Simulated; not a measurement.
# ScI3 (model cell, started as ReO3 type): a soft mode frozen in, part 2 of 3

Wanted: the energy along a soft mode of ScI3 (model cell, started as ReO3 type) and the structure at the end.

DFT PBEsol, scalar-relativistic, plane waves, PAW.

So far, highest frequency on the path or at a solved wavevector (cm⁻¹): step 2 (the dispersion) 239. Also lowest frequency on the path (cm⁻¹): step 2 -29.7.

The structure was built from a prototype and need not be the compound's stable phase.

## (6) Relaxation from the frozen mode

Starting from the lowest point found, all atoms and the cell are let go, so that strain and other modes of the same symmetry can join in.

input.yaml

```yaml
crystal:
  lattice:
    - [5.6762507146, 5.6762507146, 0.0]
    - [5.6762507146, 0.0, 5.6762507146]
    - [5.6762507146, 0.0, -5.6762507146]
  atoms:
    - { symbol: Sc, position: [0.0, 0.5, 0.5] }
    - { symbol: Sc, position: [0.0, 0.0, 0.0] }
    - { symbol: I, position: [0.0, 0.25, 0.25] }
    - { symbol: I, position: [0.0, 0.75, 0.75] }
    - { symbol: I, position: [0.5, 0.1971482119, 0.3028517881] }
    - { symbol: I, position: [0.5, 0.8028517881, 0.6971482119] }
    - { symbol: I, position: [-0.1057035762, 0.3028517881, 0.8028517881] }
    - { symbol: I, position: [0.1057035762, 0.6971482119, 0.1971482119] }
kpoints:
  mp_grid: { grid: [6, 6, 6] }
hamiltonian:
  xc: pbesol
scf:
  occupations: { method: fixed }
output:
  forces: true
  stress: true
  eigenvalues: true
  write_density: true
  write_potential: true
  elf: true
  volumetric_format: npy
relax:
  adjacent_minimum: "off"
  f_tol: 0.002
  max_steps: 120
  cell: { stress_tol: 0.03 }
```

Started as:

```sh
$ dft run input.yaml --threads 4 --pin off --max-ram 7168MiB --backend cpu --events-out ev --progress --plain --runs-dir out
```

Numbers of over 12 decimals in the logs are rounded to 6 here.

What it wrote:

```text
[...]
Crystal: 8 atoms, lattice volume = 365.776 Å³
Basis set: ecut = 420 eV, 7119 PW (Γ), exchange–correlation on 108×108×108 points (8 copies of the dense FFT grid, shifted against one another)
Bands: 75, of which v1, the nominal top of the filled ones, is band 62 counted from 1 (61 counted from 0)
Symmetry: 16 space group operations
[...]
k-points: 30 of 216
[...]
SCF iter   1: F=—  HF=-48825.066564 eV  |F-HF|=—  |Δ(HF+E_count)|=         —  Δρ=2.35e-3  dr2=3.73e-2  ethr=1.77e-3  ⟨swp⟩=5.1  Hψ=7638  notcnv=0  defer=274
[...]
SCF iter   8: F=-48825.057972 eV  HF=-48825.057972 eV  |F-HF|=2.21e-8  |Δ(HF+E_count)|=   8.89e-7  Δρ=3.24e-6  dr2=5.78e-8  ethr=8.06e-11  ⟨swp⟩=20.2  Hψ=19681  notcnv=0
SCF 1 converged in 8 iterations: F = -48825.057972 eV  dr2 = 5.78e-8
[...]
relax step   1: F+E_penalty+E_count = -48825.05797198 eV  Δ(F+E_penalty+E_count) = +0.000e0 eV  max|allowed force component| = 5.148e-2 eV/Å  Δτ_max = 0.0000 Å  P = -1.101 GPa  Ω = 365.776 Å³  (8 SCF iters, dr2 threshold 1.00e-7 eV, accepted)
Crystal: 8 atoms, lattice volume = 344.155 Å³
Basis set: ecut = 420 eV, 6735 PW (Γ), exchange–correlation on 108×108×108 points (8 copies of the dense FFT grid, shifted against one another)
[...]
iter 1 solved again at ethr=2.45e-4 eV; its pass at ethr=3.10e-3 eV (dr2=3.04e-1 eV) is discarded
[...]
SCF iter   7: F=-48825.229347 eV  HF=-48825.229345 eV  |F-HF|=1.84e-6  |Δ(HF+E_count)|=   1.67e-5  Δρ=9.85e-6  dr2=5.35e-7  ethr=6.45e-10  ⟨swp⟩=21.1  Hψ=20941  notcnv=0
SCF 2 converged in 7 iterations: F = -48825.229347 eV  dr2 = 5.35e-7
  Residual-converged pass: ⟨swp⟩=1.0  Hψ=2370  notcnv=0  max |occ|·‖R‖ = 7.0e-9 eV (tolerance 1.0e-8 eV)  dr2=5.35e-7  dr2_onsite=4.83e-8  max |Δocc| = 0.0e0
[...]
relax step   2: F+E_penalty+E_count = -48825.22934698 eV  Δ(F+E_penalty+E_count) = -1.714e-1 eV  max|allowed force component| = 9.029e-2 eV/Å  Δτ_max = 0.1600 Å  P = -0.145 GPa  Ω = 344.155 Å³  energy of the carried Pulay correction = +2.173e-3 eV  (7 SCF iters, dr2 threshold 8.00e-7 eV, accepted)
Crystal: 8 atoms, lattice volume = 334.155 Å³
Basis set: ecut = 420 eV, 6503 PW (Γ), exchange–correlation on 108×108×108 points (8 copies of the dense FFT grid, shifted against one another)
[...]
SCF iter   7: F=-48825.232905 eV  HF=-48825.232904 eV  |F-HF|=5.33e-7  |Δ(HF+E_count)|=   5.70e-6  Δρ=6.77e-6  dr2=1.68e-7  ethr=4.11e-10  ⟨swp⟩=21.2  Hψ=19936  notcnv=0
SCF 3 converged in 7 iterations: F = -48825.232905 eV  dr2 = 1.68e-7
[...]
relax step   3: F+E_penalty+E_count = -48825.23290470 eV  Δ(F+E_penalty+E_count) = -3.558e-3 eV  max|allowed force component| = 2.149e-1 eV/Å  Δτ_max = 0.1970 Å  P = -0.089 GPa  Ω = 334.155 Å³  energy of the carried Pulay correction = +3.257e-3 eV  (7 SCF iters, dr2 threshold 5.09e-7 eV, accepted)
[...]
relax step   4: F+E_penalty+E_count = -48825.26204545 eV  Δ(F+E_penalty+E_count) = -2.914e-2 eV  max|allowed force component| = 4.160e-2 eV/Å  Δτ_max = 0.1230 Å  P = -0.030 GPa  Ω = 339.032 Å³  energy of the carried Pulay correction = +2.722e-3 eV  (6 SCF iters, dr2 threshold 8.00e-7 eV, accepted)
[...]
relax step   5: F+E_penalty+E_count = -48825.26562672 eV  Δ(F+E_penalty+E_count) = -3.581e-3 eV  max|allowed force component| = 2.164e-3 eV/Å  Δτ_max = 0.0337 Å  P = +0.037 GPa  Ω = 336.657 Å³  energy of the carried Pulay correction = +2.981e-3 eV  (7 SCF iters, dr2 threshold 1.08e-7 eV, accepted)
[...]
relax step   6: F+E_penalty+E_count = -48825.26570580 eV  Δ(F+E_penalty+E_count) = -7.908e-5 eV  max|allowed force component| = 1.772e-4 eV/Å  Δτ_max = 0.0014 Å  P = +0.000 GPa  Ω = 337.129 Å³  energy of the carried Pulay correction = +2.929e-3 eV  (6 SCF iters, dr2 threshold 1.02e-8 eV, accepted)
[...]
SCF iter   7: F=-48825.262763 eV  HF=-48825.262763 eV  |F-HF|=1.46e-11  |Δ(HF+E_count)|=  1.75e-10  Δρ=2.77e-8  dr2=5.47e-12  ethr=1.00e-12  ⟨swp⟩=18.4  Hψ=15383  notcnv=0
SCF 7 converged in 7 iterations: F = -48825.262763 eV  dr2 = 5.47e-12
relax step   7: F+E_penalty+E_count = -48825.26276326 eV  Δ(F+E_penalty+E_count) = +2.943e-3 eV  max|allowed force component| = 1.542e-4 eV/Å  Δτ_max = 0.0000 Å  P = -0.001 GPa  Ω = 337.129 Å³  stress off target by 1.05e-3 GPa  SCF on the basis re-selected at this cell (its energy is not comparable with the rows above)  (7 SCF iters)
basis re-selected at this cell: Δ(F+E_penalty+E_count) = +2.943e-3 eV, ΔP = -0.001 GPa vs the last step (what re-selecting the basis moved, of the pressure what is left beyond the Pulay correction that the steps carried, after the strain that the cell walked since its last selection, with what the two solves' SCF thresholds leave and, on support functions, any second-order correction that the steps lacked; it is no m [...]
SCF converged after 7 iterations
Free energy (F): -48825.262763 eV
[...]
Internal energy: -48825.262763 eV  (E = F + TS)
E sigma→0 (E₀):  -48825.262763 eV
Fermi energy:    4.121643 eV
[...]
--- Forces (eV/Å), atoms counted from 1 ---
  atom   1  Sc     0.00000000     0.00000000     0.00000000
  atom   2  Sc     0.00000000     0.00000000    -0.00000000
  atom   3  I      0.00000000    -0.00000000    -0.00000000
  atom   4  I      0.00000000     0.00000000     0.00000000
  atom   5  I      0.00000000     0.00000000     0.00015416
  atom   6  I      0.00000000     0.00000000    -0.00015416
  atom   7  I      0.00000000     0.00015416     0.00000000
  atom   8  I      0.00000000    -0.00015416     0.00000000
  max |Σ_I F_I| component: 8.67e-19 eV/Å
--- Stress (GPa, compression-positive) ---
       -0.001047      -0.000000       0.000000
       -0.000000      -0.000779       0.000000
        0.000000       0.000000      -0.000779
  P = ⅓ Tr σ = -0.0009 GPa (-0.009 kbar)
--- Band table (eV; the first three rows and the last of 30) ---
  k-point 0: bands = [... 58 lower, 3.9153, 3.9153, 4.0765, 4.0765, 5.5257, 5.5257, 5.5312, 5.9136, ... 9 higher]
  k-point 1: bands = [... 58 lower, 3.6075, 3.8075, 4.0115, 4.0585, 5.6224, 5.6257, 5.6774, 6.0454, ... 9 higher]
  k-point 2: bands = [... 58 lower, 3.5194, 3.6051, 3.8242, 3.8861, 5.8560, 5.8680, 5.9272, 6.2384, ... 9 higher]
  k-point 29: bands = [... 58 lower, 2.8660, 2.9867, 3.8747, 3.8747, 5.5346, 5.9117, 6.2651, 6.2651, ... 9 higher]
--- Relaxed structure (6 steps of the walk, 6 accepted, 1 SCFs on fresh bases) ---
  F+E_penalty+E_count = -48825.26276326 eV   max|allowed force component| = 1.542e-4 eV/Å   (the final SCF, on the basis selected at the relaxed cell)
  cell:  # Å, volume = 337.1292 Å³
    - [5.688690, 5.443485, 0]
    - [5.688690, 0, 5.443485]
    - [5.688690, 0, -5.443485]
  atoms:
    - { symbol: Sc, position: [0, 0.5, 0.5] }
    - { symbol: Sc, position: [0, -3.0561079191144418e-19, 3.0561079191144427e-19] }
    - { symbol: I, position: [0, 0.25, 0.25] }
    - { symbol: I, position: [0, 0.750000, 0.750000] }
    - { symbol: I, position: [0.5, 0.173699, 0.326301] }
    - { symbol: I, position: [0.5, 0.826301, 0.673699] }
    - { symbol: I, position: [-0.152603, 0.326301, 0.826301] }
    - { symbol: I, position: [0.152603, 0.673699, 0.173699] }
```

Run time: 46 s. Hardware: 4 threads of Intel Xeon 6975P-C (Granite Rapids), shared host; peak memory 1.4 GiB.

Step by step:

```tsv
step	energy less that of the first step (eV)	largest force component (eV/Å)	pressure (GPa)	volume (Å³)
1	0.0000	0.0515	-1.10	365.78
2	-0.1714	0.0903	-0.15	344.16
3	-0.1749	0.2149	-0.09	334.16
4	-0.2041	0.0416	-0.03	339.03
5	-0.2077	0.0022	0.04	336.66
6	-0.2077	0.0002	0.00	337.13
7*	-0.2048	0.0002	0.00	337.13
```

Relaxation steps marked * repeat the geometry before them on a plane-wave basis chosen anew for their cell, so energy and pressure can jump there.

Forces are held to the 16 operations that the run works with; a distortion that breaks them can't arise in this run.

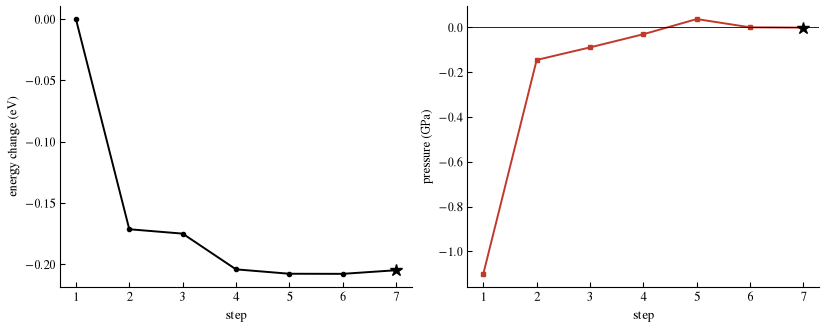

Energy and pressure along the relaxation. Stars mark steps on a basis chosen anew.

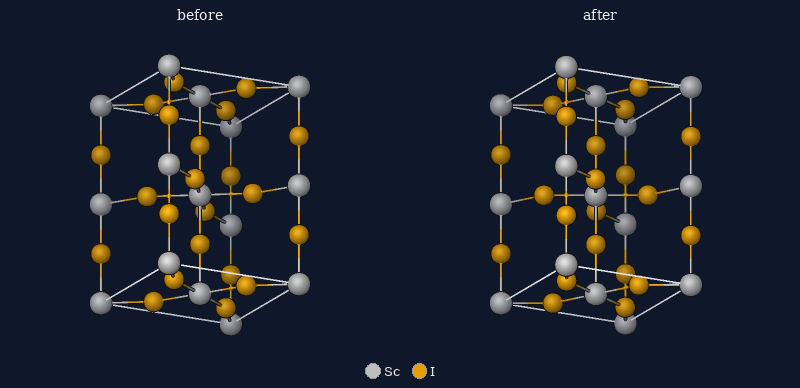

The structure before and after the relaxation, drawn at the same scale.

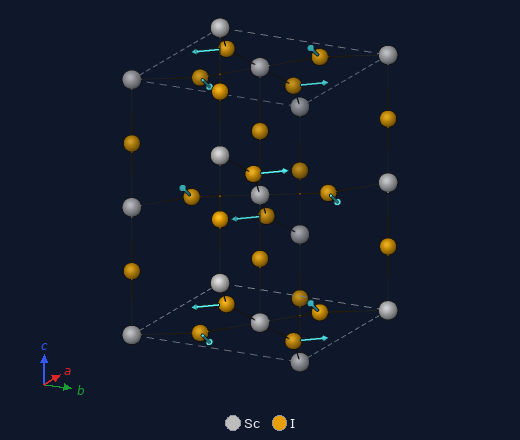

Displacements in the relaxation, exaggerated, measured against the changing cell; the longest in the cell stands for 0.26 Å. Some periodic images of atoms are drawn too.

```tsv
conventional cell, symmetrised	before	after	change
a (Å)	8.027	7.698	-4.1 %
b (Å)	8.027	7.698	-4.1 %
c (Å)	11.353	11.377	+0.2 %
volume (Å³/atom)	45.72	42.14	-7.8 %
```

The atoms that moved most (Å, as changes of fractional coordinates times the final cell):

```tsv
atom	dx	dy	dz	length
I7	0.000	-0.255	0.000	0.255
I8	0.000	0.255	0.000	0.255
I5	0.000	0.000	-0.255	0.255
I6	0.000	0.000	0.255	0.255
```

Numbers from this step:

| Item | Value |
| --- | --- |
| pressure | -8.68e-4 GPa |
| gap on the k-mesh | 1.314 eV |
| volume per atom | 42.14 Å³ |

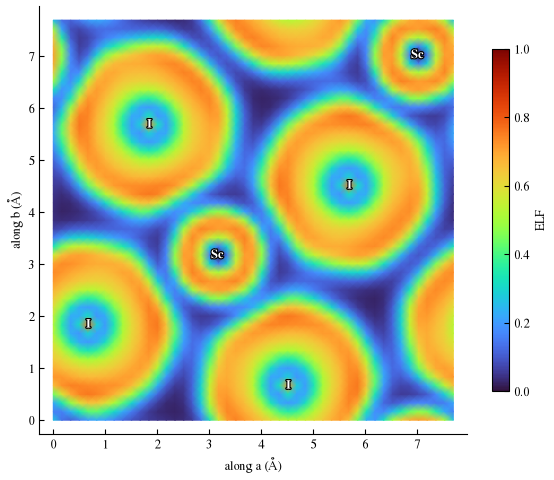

ELF in the ab plane of the conventional cell at fractional z = 0.000, with atoms of Sc and I within 0.2 Å of it. It is the smooth field of the valence electrons, not physical close to the nuclei. The map starts off the cell's origin, so that atoms lie inside it.

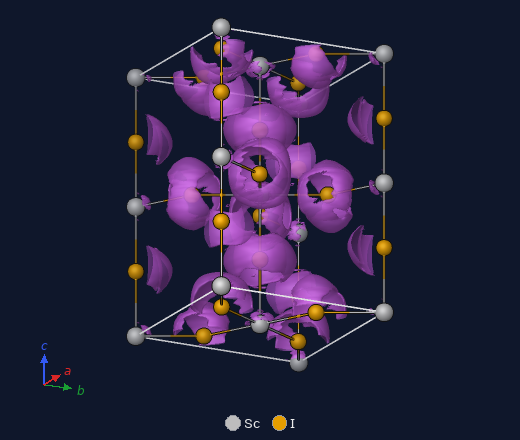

Surface of ELF = 0.73.

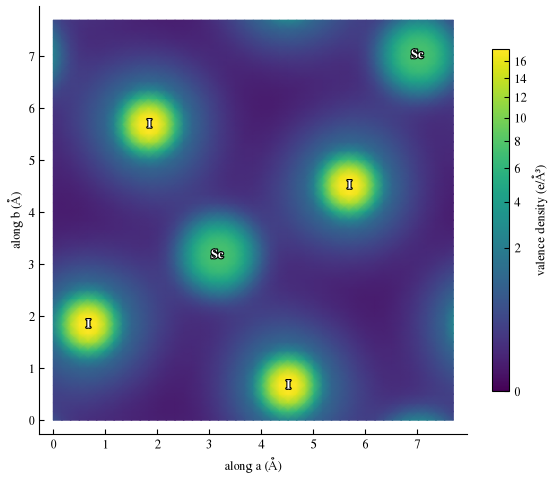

Valence density in the ab plane of the conventional cell at fractional z = 0.000, with atoms of Sc and I within 0.2 Å of it. It is the smooth field of the valence electrons, not physical close to the nuclei. The map starts off the cell's origin, so that atoms lie inside it. The colour scale is stretched toward low values.

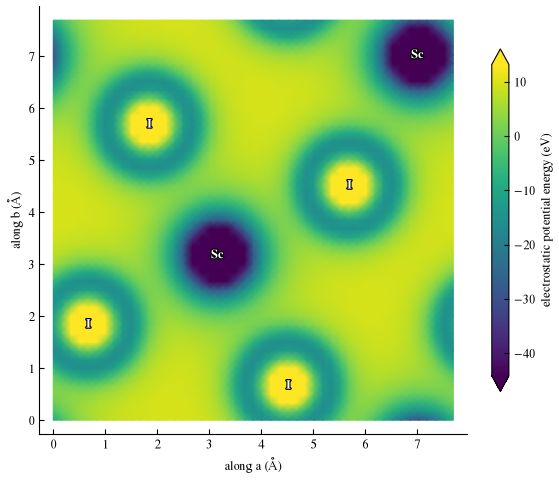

Electrostatic potential energy in the ab plane of the conventional cell at fractional z = 0.000, with atoms of Sc and I within 0.2 Å of it. With pseudopotentials it is smooth inside the atoms' cores, unlike the true potential. The map starts off the cell's origin, so that atoms lie inside it.

The distorted start has space group I4/mcm; the relaxation ends in I4/mcm.

## (7) The new phase in its own primitive cell

The relaxed structure is symmetrised, reduced to its primitive cell and relaxed tightly, as its phonons need.

input.yaml

```yaml
crystal:
  lattice:
    - [-3.8491249373, 3.8491249373, 5.6886904025]
    - [3.8491249373, -3.8491249373, 5.6886904025]
    - [3.8491249373, 3.8491249373, -5.6886904025]
  atoms:
    - { symbol: Sc, position: [0.5, 0.5, 0.0] }
    - { symbol: Sc, position: [0.0, 0.0, 0.0] }
    - { symbol: I, position: [0.25, 0.25, 0.0] }
    - { symbol: I, position: [0.75, 0.75, 0.0] }
    - { symbol: I, position: [0.3263014682, 0.1736985318, 0.5] }
    - { symbol: I, position: [0.6736985318, 0.8263014682, 0.5] }
    - { symbol: I, position: [0.8263014682, 0.3263014682, 0.1526029364] }
    - { symbol: I, position: [0.1736985318, 0.6736985318, 0.8473970636] }
kpoints:
  mp_grid: { grid: [6, 6, 6] }
hamiltonian:
  xc: pbesol
scf:
  occupations: { method: fixed }
output:
  forces: true
  stress: true
  eigenvalues: true
relax:
  adjacent_minimum: "off"
  f_tol: 0.001
  max_steps: 60
  cell: { stress_tol: 0.01 }
```

What it wrote:

```text
[...]
Crystal: 8 atoms, lattice volume = 337.129 Å³
Basis set: ecut = 420 eV, 6559 PW (Γ), exchange–correlation on 108×108×108 points (8 copies of the dense FFT grid, shifted against one another)
Bands: 75, of which v1, the nominal top of the filled ones, is band 62 counted from 1 (61 counted from 0)
Symmetry: 16 space group operations
[...]
k-points: 30 of 216
[...]
- [3.8491249373, 3.8491249373, -5.6886904025]
  atoms:
    - { symbol: Sc, position: [0.5, 0.5, 0.0] }
    - { symbol: Sc, position: [0.0, 0.0, 0.0] }
    - { symbol: I, position: [0.25, 0.25, 0.0] }
    - { symbol: I, position: [0.75, 0.75, 0.0] }
    - { symbol: I, position: [0.326301, 0.173699, 0.5] }
    - { symbol: I, position: [0.673699, 0.8263014682, 0.5] }
    - { symbol: I, position: [0.8263014682, 0.326301, 0.152603] }
    - { symbol: I, position: [0.173699, 0.673699, 0.847397] }
[key lines of the parts left out:]
SCF converged after 7 iterations
Free energy (F): -48825.262763 eV
Fermi energy:    4.121643 eV
P = ⅓ Tr σ = -0.0009 GPa (-0.009 kbar)
```

Run time: 14 s. Hardware: 4 threads; peak memory 1.3 GiB.

Little changed from the start: no atom moved by 0.005 Å and no cell edge by 0.1 %.

This step gave:

| Item | Value |
| --- | --- |
| pressure | -8.69e-4 GPa |
| direct gap on mesh | 1.334 eV |

The largest force component left is 0.11 meV/Å and the pressure is -0.001 GPa, within the tolerances set. The cell now holds 42.14 Å³/atom.

[end of part 2 of 3]

[Logs are printed without paths, hosts, clocks, repeated set-up lines and the standing remarks that a program may print on its own settings, such as how far it seeks lower states.]

[Hosts, paths, dates, database ids (printed as entryN), source tags and the programs' standing remarks are cut or masked in the printed files.]
